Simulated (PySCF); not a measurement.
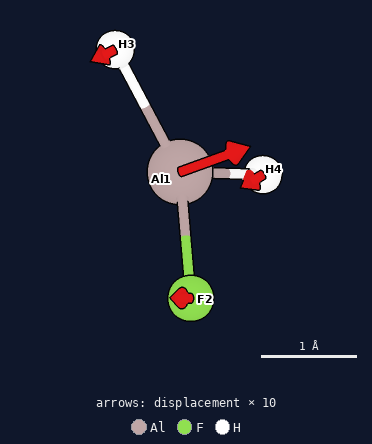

This is a relaxation of AlH$_{2}$F. The starting structure is drawn; red arrows show the displacements, magnified 10 times. The two geometries are superimposed by the best rigid fit.

The picture is a ball-and-stick view, seen from a free direction.

It is one of the separated reactants of a reaction.

The calculation used RKS PBE0-D4/def2-TZVP, density fitting (PySCF). 

Which element moves most?

Answer. Aluminium: up to 0.091 Å, against 0.032 Å for hydrogen.

What happened in the run?

Answer. The energy falls by 0.95 kcal/mol in 5 geometry steps. The largest move after the best rigid fit is that of Al1, 0.091 Å. Largest moves by element: Al 0.091 Å, H 0.032 Å, F 0.030 Å. Among the contacts that change: Al1–F2 1.667 → 1.650 Å.

Time and hardware: the PBE0-D4/def2-TZVP relaxation behind this (4 atoms in its input) took 9 s (wall time) on 4 threads of Arm Neoverse V1. The host was shared, so the time is rough.
